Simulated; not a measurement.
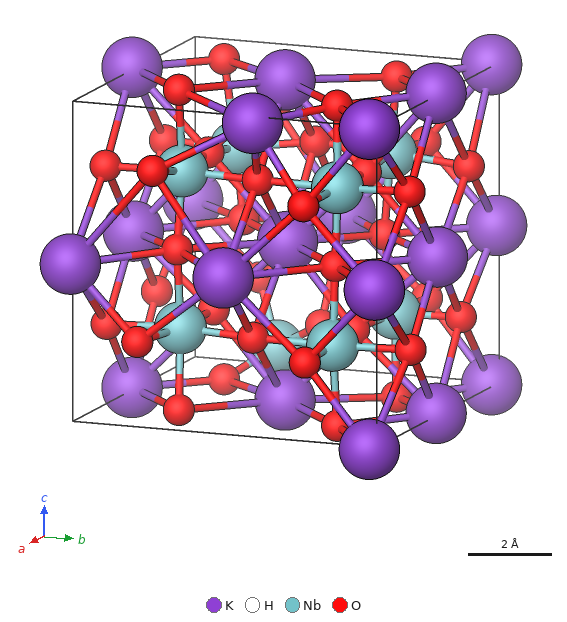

The structure as given in the input (ball-and-stick view of the cell of the calculation, seen slightly off an axis).

K8Nb8HO24: single-point calculation (part 1 of 2)

- system: K8Nb8HO24 (defect cell, 41 atoms in the cell)
- method: DFT, HSE06, PAW, plane waves (unnamed code)

## Input
```yaml
crystal:
  lattice:
    - [7.972960, 0.000000, 0.000000]
    - [0.000000, 7.972960, 0.000000]
    - [0.000000, 0.000000, 7.972960]
  atoms:
    - { symbol: K, position: [0.983107, 0.968607, 0.987775], spin: 0.083 }
    - { symbol: K, position: [0.000207, 0.991942, 0.490587] }
    - { symbol: K, position: [0.952257, 0.571903, 0.967941], spin: 0.083 }
    - { symbol: K, position: [0.999946, 0.494579, 0.488032] }
    - { symbol: K, position: [0.492917, 0.990944, 0.002901] }
    - { symbol: K, position: [0.489969, 0.993716, 0.490937] }
    - { symbol: K, position: [0.490387, 0.493143, 0.003801] }
    - { symbol: K, position: [0.500494, 0.505126, 0.502136] }
    - { symbol: H, position: [0.386964, 0.250355, 0.324702], spin: 0.083 }
    - { symbol: Nb, position: [0.259607, 0.238842, 0.726322] }
    - { symbol: Nb, position: [0.243811, 0.755087, 0.246863] }
    - { symbol: Nb, position: [0.237613, 0.738572, 0.745462] }
    - { symbol: Nb, position: [0.737693, 0.248176, 0.259577] }
    - { symbol: Nb, position: [0.749614, 0.258467, 0.752745] }
    - { symbol: Nb, position: [0.740007, 0.750132, 0.246037] }
    - { symbol: Nb, position: [0.730206, 0.762215, 0.737367] }
    - { symbol: Nb, position: [0.086712, 0.303622, 0.076232], spin: 0.083 }
    - { symbol: O, position: [0.273046, 0.205329, 0.001411], spin: 0.083 }
    - { symbol: O, position: [0.260916, 0.263964, 0.503529], spin: 0.083 }
    - { symbol: O, position: [0.237323, 0.758160, 0.984631] }
    - { symbol: O, position: [0.239142, 0.718549, 0.488956] }
    - { symbol: O, position: [0.788726, 0.263732, 0.014450], spin: 0.083 }
    - { symbol: O, position: [0.768621, 0.250195, 0.510655] }
    - { symbol: O, position: [0.726173, 0.759139, 0.992408] }
    - { symbol: O, position: [0.734033, 0.756495, 0.492793] }
    - { symbol: O, position: [0.991876, 0.208601, 0.263314], spin: 0.083 }
    - { symbol: O, position: [0.020672, 0.270504, 0.808355], spin: 0.083 }
    - { symbol: O, position: [0.981253, 0.755434, 0.240902] }
    - { symbol: O, position: [0.992315, 0.755029, 0.731655] }
    - { symbol: O, position: [0.499120, 0.262069, 0.269550], spin: 0.083 }
    - { symbol: O, position: [0.509998, 0.249590, 0.761718] }
    - { symbol: O, position: [0.485970, 0.718706, 0.241921] }
    - { symbol: O, position: [0.490021, 0.758683, 0.737258] }
    - { symbol: O, position: [0.250277, 0.975009, 0.253485], spin: 0.083 }
    - { symbol: O, position: [0.244811, 0.999058, 0.725684] }
    - { symbol: O, position: [0.180049, 0.486434, 0.174338], spin: 0.083 }
    - { symbol: O, position: [0.253814, 0.497932, 0.763544] }
    - { symbol: O, position: [0.722628, 0.999392, 0.248662] }
    - { symbol: O, position: [0.754080, 0.008757, 0.749555] }
    - { symbol: O, position: [0.757305, 0.495195, 0.252359] }
    - { symbol: O, position: [0.743410, 0.505028, 0.743420] }
  symmetry: { detect: false }
kpoints:
  mp_grid: { grid: [1, 1, 1], shift: [0.25, 0.25, 0.25] }
hamiltonian:
  xc: hse06
magnetization:
  spin_polarized: true
scf:
  occupations: { method: fermi_dirac, width: 0.01 }
output:
  forces: true
  eigenvalues: true
  populations: true
  eigenstates: { kpoints: [[0.25, 0.25, 0.25]], e_range: [-6.0, 6.0], localisation: true }
```

Machine: 8 threads of Intel Xeon, 14 GiB of memory available, shared host.

Run as:
```bash
dft run in.yaml --threads 8 --pin off --max-ram 13300MiB --runs-dir r --events-out ev --progress --plain
```

## Output
```
Pseudopotentials: kind: paw
Functional definition: HSE06
  parameter a = 0.25
  parameter omega = 0.11/bohr
  exchange = pbe_x - a*pbe_x_sr(omega) + a*exact_x_sr(omega)
  correlation = pbe_c
Crystal: 41 atoms, lattice volume = 506.826 Å³
Basis set: ecut = 420 eV, 9843 PW (Γ), exchange–correlation on 108×108×108 points (8 copies of the dense FFT grid, shifted against one another)
Bands: 202, of which v1, the nominal top of the filled ones, is band 161 counted from 1 (160 counted from 0)
Symmetry: 1 space group operations
k-points: 1
Non-local potential: K, projectors of the file, l = 0: 3, l = 1: 2, l = 2: 2
Non-local potential: H, projectors of the file, l = 0: 2, l = 1: 1
Non-local potential: Nb, projectors of the file, l = 0: 3, l = 1: 2, l = 2: 2, l = 3: 1
Non-local potential: O, projectors of the file, l = 0: 2, l = 1: 2, l = 2: 1
PAW form: soft (Blöchl's): semilocal exchange-correlation on the pseudo side does not see the compensation charge
PAW frozen core: K, regenerated for the run's functional, and the local potential with it (the file was generated under x = pbe(κ = 0.804, μ = 0.2195149727645171), c = pbe(β = 0.06672455060314922))
PAW frozen core: Nb, regenerated for the run's functional, and the local potential with it (the file was generated under x = pbe(κ = 0.804, μ = 0.2195149727645171), c = pbe(β = 0.06672455060314922))
PAW frozen core: O, regenerated for the run's functional, and the local potential with it (the file was generated under x = pbe(κ = 0.804, μ = 0.2195149727645171), c = pbe(β = 0.06672455060314922))
PAW one-centre angular grid: K, 110 points (default); XC on 64 Gauss nodes
PAW one-centre angular grid: H, 110 points (default); XC on 64 Gauss nodes
PAW one-centre angular grid: Nb, 590 points (default); XC on 64 Gauss nodes
PAW one-centre angular grid: O, 110 points (default); XC on 96 Gauss nodes
Initial density: superposition of atomic densities (chi_scale 0.1, normalization cell, long waves kept (reshape's long-wave potential 0.16 eV rms))
Starting moments: Σ|m| = 0.996 μB on 12 of 41 sites
Initial wavefunctions: pseudopotential atomic-orbital guess
Functional: x = pbe(κ = 0.804, μ = 0.2195149727645171), c = pbe(β = 0.06672455060314922), warm-up for x = pbe(κ = 0.804, μ = 0.2195149727645171) + 0.25 (exact − pbe) at short range (hse, ω = 0.20786987370883472 Å⁻¹), c = pbe(β = 0.06672455060314922); HSE06 as pw.x's `hse` composes it (authors' and Libxc's form: `xc: wpbeh`)
iter 1 solved again at ethr=1.25e-2 eV; its pass at ethr=1.00e-1 eV (dr2=4.02e1 eV) is discarded
SCF iter   1: F=—  HF=-62400.984802 eV  |F-HF|=—  |Δ(HF+E_count)|=         —  Δρ=3.84e-2 (↑3.72e-2 ↓3.84e-2)  dr2=4.06e1  dr2_m=5.10e-2  M=0.141 μB ∫|m|=0.268 μB  β_m=0.30  ethr=1.25e-2  ⟨swp⟩=10.0  Hψ=2078  notcnv=0
preconditioner: auto → Kerker (q_TF=auto, 2.528 Å⁻¹)  [metal: Δε(μ)=0.006 eV  Ē_g=13.685 eV  σ=0.010 eV  W_gap=0.14  n_scr=146 (ndim 8)  ℏωp=25.6 eV  f_vac=0.000  D(μ)=49.01/eV (n_scr^D=618)]
spin=Collinear: Kerker preconditioning applied to the charge; magnetization (m = ρ↑ − ρ↓) channel mixes plain (no charge-response kernel on spin).
SCF iter   2: F=—  HF=-62395.405428 eV  |F-HF|=—  |Δ(HF+E_count)|=    5.58e0  Δρ=2.65e-2 (↑2.57e-2 ↓2.65e-2)  dr2=2.05e1  dr2_m=3.20e-2  M=0.351 μB ∫|m|=0.435 μB  β_m=0.30  ethr=1.25e-2  ⟨swp⟩=4.5  Hψ=829  notcnv=0  defer=9
SCF iter   3: F=—  HF=-62391.198723 eV  |F-HF|=—  |Δ(HF+E_count)|=    4.21e0  Δρ=1.46e-2 (↑1.46e-2 ↓1.37e-2)  dr2=5.46e0  dr2_m=2.54e-2  M=0.488 μB ∫|m|=0.556 μB  β_m=0.30  ethr=6.40e-3  ⟨swp⟩=7.0  Hψ=996  notcnv=0
SCF iter   4: F=—  HF=-62390.295257 eV  |F-HF|=—  |Δ(HF+E_count)|=   9.03e-1  Δρ=8.21e-3 (↑7.12e-3 ↓8.21e-3)  dr2=2.48e0  dr2_m=3.40e-2  M=0.870 μB ∫|m|=0.913 μB  β_m=0.30  ethr=1.70e-3  ⟨swp⟩=7.0  Hψ=1066  notcnv=0  defer=2
SCF iter   5: F=—  HF=-62389.851138 eV  |F-HF|=—  |Δ(HF+E_count)|=   4.44e-1  Δρ=6.45e-3 (↑6.45e-3 ↓5.42e-3)  dr2=1.03e0  dr2_m=3.31e-2  M=0.988 μB ∫|m|=1.031 μB  β_m=0.30  ethr=7.74e-4  ⟨swp⟩=8.0  Hψ=963  notcnv=0  defer=2
SCF iter   6: F=—  HF=-62389.623952 eV  |F-HF|=—  |Δ(HF+E_count)|=   2.27e-1  Δρ=3.11e-3 (↑2.79e-3 ↓3.11e-3)  dr2=2.83e-1  dr2_m=1.68e-2  M=0.998 μB ∫|m|=1.041 μB  β_m=0.30  ethr=3.21e-4  ⟨swp⟩=9.0  Hψ=958  notcnv=0  defer=2
SCF iter   7: F=—  HF=-62389.616640 eV  |F-HF|=—  |Δ(HF+E_count)|=   7.31e-3  Δρ=2.82e-3 (↑2.29e-3 ↓2.82e-3)  dr2=1.56e-1  dr2_m=1.08e-2  M=1.000 μB ∫|m|=1.053 μB  β_m=0.30  ethr=8.82e-5  ⟨swp⟩=8.0  Hψ=870  notcnv=0  defer=2
SCF iter   8: F=—  HF=-62389.617886 eV  |F-HF|=—  |Δ(HF+E_count)|=   1.25e-3  Δρ=1.76e-3 (↑1.76e-3 ↓1.46e-3)  dr2=4.98e-2  dr2_m=7.73e-3  M=1.000 μB ∫|m|=1.068 μB  β_m=0.30  ethr=4.87e-5  ⟨swp⟩=7.5  Hψ=939  notcnv=0  defer=2
Mixer restart at iter 8: flushing history
spin-set hold released at iteration 8 (site moments contracting): the magnetisation degrees of freedom join the quasi-Newton model from the next iteration; the mixer history was flushed
SCF iter   9: F=—  HF=-62389.621018 eV  |F-HF|=—  |Δ(HF+E_count)|=   3.13e-3  Δρ=1.33e-3 (↑1.33e-3 ↓1.11e-3)  dr2=3.97e-2  dr2_m=4.56e-3  M=1.000 μB ∫|m|=1.076 μB  β_m=0.65  ethr=1.55e-5  ⟨swp⟩=3.5  Hψ=813  notcnv=0  defer=1
SCF iter  10: F=—  HF=-62389.623247 eV  |F-HF|=—  |Δ(HF+E_count)|=   2.23e-3  Δρ=4.68e-4 (↑4.68e-4 ↓3.66e-4)  dr2=1.60e-2  dr2_m=7.71e-5  M=1.000 μB ∫|m|=1.114 μB  β_m=0.69  ethr=1.24e-5  ⟨swp⟩=7.0  Hψ=929  notcnv=0
SCF iter  11: F=—  HF=-62389.620879 eV  |F-HF|=—  |Δ(HF+E_count)|=   2.37e-3  Δρ=3.26e-4 (↑3.26e-4 ↓2.73e-4)  dr2=5.41e-3  dr2_m=1.97e-4  M=1.000 μB ∫|m|=1.135 μB  β_m=0.84  ethr=4.99e-6  ⟨swp⟩=7.0  Hψ=901  notcnv=0
SCF iter  12: F=—  HF=-62389.620358 eV  |F-HF|=—  |Δ(HF+E_count)|=   5.22e-4  Δρ=2.45e-4 (↑2.24e-4 ↓2.45e-4)  dr2=1.99e-3  dr2_m=2.76e-5  M=1.000 μB ∫|m|=1.133 μB  β_m=0.76  ethr=1.69e-6  ⟨swp⟩=6.5  Hψ=1005  notcnv=0
SCF iter  13: F=—  HF=-62389.620055 eV  |F-HF|=—  |Δ(HF+E_count)|=   3.02e-4  Δρ=1.14e-4 (↑1.14e-4 ↓1.03e-4)  dr2=3.37e-4  dr2_m=1.30e-5  M=1.000 μB ∫|m|=1.131 μB  β_m=0.88  ethr=6.19e-7  ⟨swp⟩=5.0  Hψ=792  notcnv=0
SCF iter  14: F=—  HF=-62389.620013 eV  |F-HF|=—  |Δ(HF+E_count)|=   4.19e-5  Δρ=6.37e-5 (↑6.37e-5 ↓5.97e-5)  dr2=1.25e-4  dr2_m=6.86e-7  M=1.000 μB ∫|m|=1.128 μB  β_m=0.84  ethr=1.05e-7  ⟨swp⟩=4.0  Hψ=886  notcnv=0
SCF iter  15: F=—  HF=-62389.619994 eV  |F-HF|=—  |Δ(HF+E_count)|=   1.95e-5  Δρ=3.63e-5 (↑3.63e-5 ↓2.78e-5)  dr2=2.57e-5  dr2_m=8.08e-7  M=1.000 μB ∫|m|=1.128 μB  β_m=0.86  ethr=3.90e-8  ⟨swp⟩=3.0  Hψ=786  notcnv=0
SCF iter  16: F=—  HF=-62389.619992 eV  |F-HF|=—  |Δ(HF+E_count)|=   1.40e-6  Δρ=2.32e-5 (↑2.32e-5 ↓2.04e-5)  dr2=9.72e-6  dr2_m=2.56e-7  M=1.000 μB ∫|m|=1.127 μB  β_m=0.82  ethr=8.00e-9  ⟨swp⟩=3.0  Hψ=891  notcnv=0
SCF iter  17: F=-62389.619991 eV  HF=-62389.619991 eV  |F-HF|=5.26e-7  |Δ(HF+E_count)|=   1.06e-6  Δρ=8.55e-6 (↑8.55e-6 ↓5.81e-6)  dr2=1.19e-6  dr2_m=7.40e-8  M=1.000 μB ∫|m|=1.128 μB  ethr=3.03e-9  ⟨swp⟩=3.0  Hψ=804  notcnv=0
SCF 1 stopped early in 17 iterations: F = -62389.619991 eV  dr2 = 1.19e-6
  greatest PAW one-centre occupation: 0.999 electrons in one spin orbital (limit 2), on the Nb atom at site 11 (counted from 0), in its partial waves of l = 0
Initial density: handed on by an earlier stage of this run
Starting moments: Σ|m| = 0.996 μB on 12 of 41 sites; this step starts from the density that it was given
Initial wavefunctions: those handed on with the density
Functional: x = pbe(κ = 0.804, μ = 0.2195149727645171) + 0.25 (exact − pbe) at short range (hse, ω = 0.20786987370883472 Å⁻¹), c = pbe(β = 0.06672455060314922); HSE06 as pw.x's `hse` composes it (authors' and Libxc's form: `xc: wpbeh`)
Exchange kernel: α = 0.2500, screened, ω = 0.2079 Å⁻¹, Wigner–Seitz truncation, v(0) = 776.4164 eV·Å³, q-mesh 1×1×1, nearest image of the exchange supercell L = 7.97 Å, pair-density grid 40×40×40, without the augmentation charges, whose exchange is taken in its separable form (sized by the pseudopotential files, 54×54×54 at the most)
Frozen-core exchange: fock
preconditioner: auto → none  [insulator: Δε(μ)=0.776 eV  Ē_g=15.003 eV  σ=0.010 eV  W_gap=1.00  n_scr=146 (ndim 8)  ℏωp=25.6 eV  f_vac=0.016  D(μ)=0.00/eV (n_scr^D=0)]
SCF iter   8: F=—  HF=-62408.479544 eV  |F-HF|=—  |Δ(HF+E_count)|=   1.28e-4  Δρ=1.37e-4 (↑1.37e-4 ↓9.69e-5)  dr2=2.99e-4  dr2_m=2.54e-5  M=1.000 μB ∫|m|=1.253 μB  β_m=0.55  ethr=3.72e-9  ⟨swp⟩=4.5  Hψ=1334  notcnv=0
SCF iter   9: F=—  HF=-62408.479569 eV  |F-HF|=—  |Δ(HF+E_count)|=   2.53e-5  Δρ=1.02e-4 (↑1.02e-4 ↓8.62e-5)  dr2=1.13e-4  dr2_m=8.22e-6  M=1.000 μB ∫|m|=1.255 μB  β_m=0.58  ethr=3.72e-9  ⟨swp⟩=5.0  Hψ=1224  notcnv=0
SCF iter  10: F=-62408.479545 eV  HF=-62408.479570 eV  |F-HF|=2.56e-5  |Δ(HF+E_count)|=   1.52e-6  Δρ=4.42e-5 (↑4.42e-5 ↓3.47e-5)  dr2=3.06e-5  dr2_m=1.51e-6  M=1.000 μB ∫|m|=1.256 μB  ethr=3.72e-9  ⟨swp⟩=4.0  Hψ=1174  notcnv=0
SCF 2 stopped early in 10 iterations: F = -62408.479545 eV  dr2 = 3.06e-5
  Residual-converged pass: ⟨swp⟩=3.0  Hψ=870  notcnv=0  max |occ|·‖R‖ = 6.0e-6 eV (tolerance 6.7e-6 eV)  dr2=3.06e-5  dr2_m=1.51e-6  dr2_onsite=1.50e-6  max |Δocc| = 0.0e0
  greatest PAW one-centre occupation: 1.000 electrons in one spin orbital (limit 2), on the Nb atom at site 11 (counted from 0), in its partial waves of l = 0
hybrid outer 1: dexx = +2.075e-1 eV, tail = 1.66e-4 eV
```
